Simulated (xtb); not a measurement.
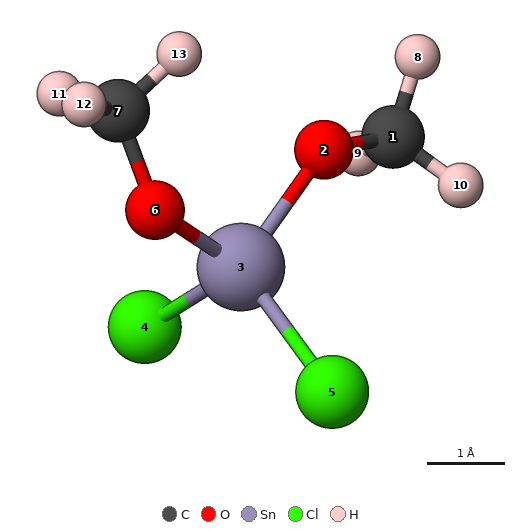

Figure 1. The structure as given in the input (ball-and-stick view, seen at a tilt; atoms are numbered from 1 in the order of the input). Sticks mark near contacts.

# Frequency calculation, with input and output: C₂H₆Cl₂O₂Sn (part 1 of 2)

C₂H₆Cl₂O₂Sn, SMILES C[O][Sn]([Cl])([Cl])[O]C, computed with GFN1-xTB (xtb 6.7.1).

The geometry was optimised with GFN1-xTB.

Input file (coord):
```
$coord
     -3.869459904567      2.406830781368      0.840758050107  c
     -1.505185755526      1.258973338748      0.742832442329  o
      0.879100593176      0.754756614176     -2.054793701612  sn
     -1.086554727137     -1.205777548340     -5.427728066934  cl
      3.054553307845      4.342685120696     -3.154009593784  cl
      3.455118554482     -1.401761044725     -0.554540131271  o
      3.194355246545     -3.216162686023      1.342121288232  c
     -4.622081128222      2.128001691680      2.754124648552  h
     -5.198315315404      1.565335738073     -0.510679587919  h
     -3.753657487650      4.444541358814      0.473092935300  h
      2.172788200833     -4.887001833633      0.664692267076  h
      5.103640036561     -3.794267702069      1.910928851744  h
      2.214059819395     -2.462105270514      3.001130750302  h
$end
```

File .CHRG:
```
0
```

File .UHF:
```
0
```

File input.inp:
```
$hess
   step=0.002
$end
```

Run as:
```bash
xtb coord --input input.inp --gfn 1 --hess -P 1 | tee xtb.out
```

What the program printed:
```
* xtb version 6.7.1
   ID    Z sym.   atoms
    1    6 c      1, 7
    2    8 o      2, 6
    3   50 sn     3
    4   17 cl     4, 5
    5    1 h      8-13

           -------------------------------------------------
          |                Calculation Setup                |
           -------------------------------------------------

          program call               : xtb coord --input input.inp --gfn 1 --hess -P 1
          coordinate file            : coord
          omp threads                :                     1

           -------------------------------------------------
          |                 G F N 1 - x T B                 |
           -------------------------------------------------

      * Hamiltonian:
        H0-scaling (s, p, d)           1.850000    2.250000    2.000000
        zeta-weighting                 0.000000
      * Dispersion:
        s8                             2.400000
        a1                             0.630000
        a2                             5.000000
        s9                             0.000000
      * Repulsion:
        kExp                           1.500000
        rExp                           1.000000
      * Coulomb:
        alpha                          2.000000
        third order                    atomic
        anisotropic                    false
      * Halogen bond correction:
        rad-scale                      1.300000
        damping                        0.440000

          ...................................................
          :                      SETUP                      :
          :.................................................:
          :  # basis functions                  58          :
          :  # atomic orbitals                  55          :
          :  # shells                           29          :
          :  # electrons                        44          :
          :  # halogen bonds                     4          :
          :  max. iterations                   250          :
          :  Hamiltonian                  GFN1-xTB          :
          :  restarted?                      false          :
          :  GBSA solvation                  false          :
          :  PC potential                    false          :
          :  electronic temp.          300.0000000     K    :
          :  accuracy                    1.0000000          :
          :  -> integral cutoff          0.2500000E+02      :
          :  -> integral neglect         0.1000000E-07      :
          :  -> SCF convergence          0.1000000E-05 Eh   :
          :  -> wf. convergence          0.2000000E-04 e    :
          :  Broyden damping             0.4000000          :
          :  net charge                          0          :
          :  unpaired electrons                  0          :
          ...................................................

 iter      E             dE          RMSdq      gap      omega  full diag
   1    -27.9631276 -0.279631E+02  0.646E+00    3.16       0.0  T
   2    -28.0286012 -0.654736E-01  0.374E+00    3.11       1.0  T
   3    -28.0293059 -0.704651E-03  0.125E+00    3.23       1.0  T
   4    -28.0305252 -0.121935E-02  0.168E-01    3.05       1.0  T
   5    -28.0309508 -0.425551E-03  0.166E-02    3.10       1.7  T
   6    -28.0309550 -0.425568E-05  0.709E-03    3.11       3.9  T
   7    -28.0309554 -0.334151E-06  0.140E-03    3.11      19.8  T
   8    -28.0309554 -0.356678E-07  0.347E-04    3.11      79.8  T
   9    -28.0309554 -0.315644E-09  0.847E-05    3.11     327.3  T
  10    -28.0309554 -0.107860E-10  0.241E-05    3.11    1149.0  T

   *** convergence criteria satisfied after 10 iterations ***

         #    Occupation            Energy/Eh            Energy/eV
      -------------------------------------------------------------
         1        2.0000           -0.9647712             -26.2528
       ...           ...                  ...                  ...
        16        2.0000           -0.4836537             -13.1609
        17        2.0000           -0.4793048             -13.0425
        18        2.0000           -0.4755254             -12.9397
        19        2.0000           -0.4669302             -12.7058
        20        2.0000           -0.4632361             -12.6053
        21        2.0000           -0.4623931             -12.5824
        22        2.0000           -0.4586593             -12.4808 (HOMO)
        23                         -0.3442929              -9.3687 (LUMO)
        24                         -0.1554052              -4.2288
        25                         -0.1413167              -3.8454
        26                         -0.1229054              -3.3444
        27                         -0.1095644              -2.9814
       ...                                ...                  ...
        55                          0.7578884              20.6232
      -------------------------------------------------------------
                  HL-Gap            0.1143664 Eh            3.1121 eV
             Fermi-level           -0.4014761 Eh          -10.9247 eV

 SCC (total)                   0 d,  0 h,  0 min,  0.017 sec
 SCC setup                      ...        0 min,  0.000 sec (  0.510%)
 Dispersion                     ...        0 min,  0.000 sec (  0.216%)
 classical contributions        ...        0 min,  0.000 sec (  0.128%)
 integral evaluation            ...        0 min,  0.004 sec ( 23.725%)
 iterations                     ...        0 min,  0.005 sec ( 29.592%)
 molecular gradient             ...        0 min,  0.008 sec ( 44.826%)
 printout                       ...        0 min,  0.000 sec (  0.955%)

         :::::::::::::::::::::::::::::::::::::::::::::::::::::
         ::                     SUMMARY                     ::
         :::::::::::::::::::::::::::::::::::::::::::::::::::::
         :: total energy             -27.908939868744 Eh    ::
         :: gradient norm              0.000063935394 Eh/a0 ::
         :: HOMO-LUMO gap              3.112069011397 eV    ::
         ::.................................................::
         :: SCC energy               -28.030955396487 Eh    ::
         :: -> electrostatic           0.074217463115 Eh    ::
         :: repulsion energy           0.127525717489 Eh    ::
         :: dispersion energy         -0.005510189746 Eh    ::
         :: halogen bond corr.         0.000000000000 Eh    ::
         :: add. restraining           0.000000000000 Eh    ::
         :: total charge               0.000000000000 e     ::
         :::::::::::::::::::::::::::::::::::::::::::::::::::::

           -------------------------------------------------
          |                Numerical Hessian                |
           -------------------------------------------------
step length          :   0.00200
SCC accuracy         :   0.30000
Hessian scale factor :   1.00000
frozen atoms in %    :   0.00000    0
RMS gradient         :   0.00006
estimated CPU  time      0.02 min

writing file <hessian>.

 projected vibrational frequencies (cm⁻¹)
eigval :       -0.00    -0.00    -0.00     0.00     0.00     0.00
eigval :       25.93    36.23    58.24    67.04    72.41    75.49
eigval :       83.47   115.76   132.64   186.70   221.06   290.78
eigval :      366.94   419.08   444.28  1126.72  1139.07  1190.49
eigval :     1192.38  1192.90  1193.97  1436.84  1442.70  1463.56
eigval :     1467.53  1484.91  1489.02  2972.14  2980.34  2994.89
eigval :     2997.91  3004.74  3018.50
           -------------------------------------------------
          |                Property Printout                |
           -------------------------------------------------

    * Orbital Energies and Occupations

         #    Occupation            Energy/Eh            Energy/eV
      -------------------------------------------------------------
         1        2.0000           -0.9647712             -26.2528
       ...           ...                  ...                  ...
        10        2.0000           -0.5714463             -15.5498
        11        2.0000           -0.5665188             -15.4158
        12        2.0000           -0.5616923             -15.2844
        13        2.0000           -0.5528517             -15.0439
        14        2.0000           -0.5011451             -13.6369
        15        2.0000           -0.4863551             -13.2344
        16        2.0000           -0.4836537             -13.1609
        17        2.0000           -0.4793048             -13.0425
        18        2.0000           -0.4755254             -12.9397
        19        2.0000           -0.4669302             -12.7058
        20        2.0000           -0.4632361             -12.6053
        21        2.0000           -0.4623931             -12.5824
        22        2.0000           -0.4586592             -12.4808 (HOMO)
        23                         -0.3442929              -9.3687 (LUMO)
        24                         -0.1554050              -4.2288
        25                         -0.1413166              -3.8454
        26                         -0.1229053              -3.3444
        27                         -0.1095643              -2.9814
        28                         -0.1067991              -2.9062
        29                         -0.0750756              -2.0429
        30                         -0.0713340              -1.9411
        31                         -0.0645419              -1.7563
        32                         -0.0622855              -1.6949
        33                         -0.0545635              -1.4847
       ...                                ...                  ...
        55                          0.7578884              20.6232
      -------------------------------------------------------------
                  HL-Gap            0.1143664 Eh            3.1121 eV
             Fermi-level           -0.4014761 Eh          -10.9247 eV
```

The xtb run behind this (13 atoms in its input) took 1.2 s on one thread of Intel Xeon at 2.6 GHz (Ice Lake). The host was shared with other jobs.
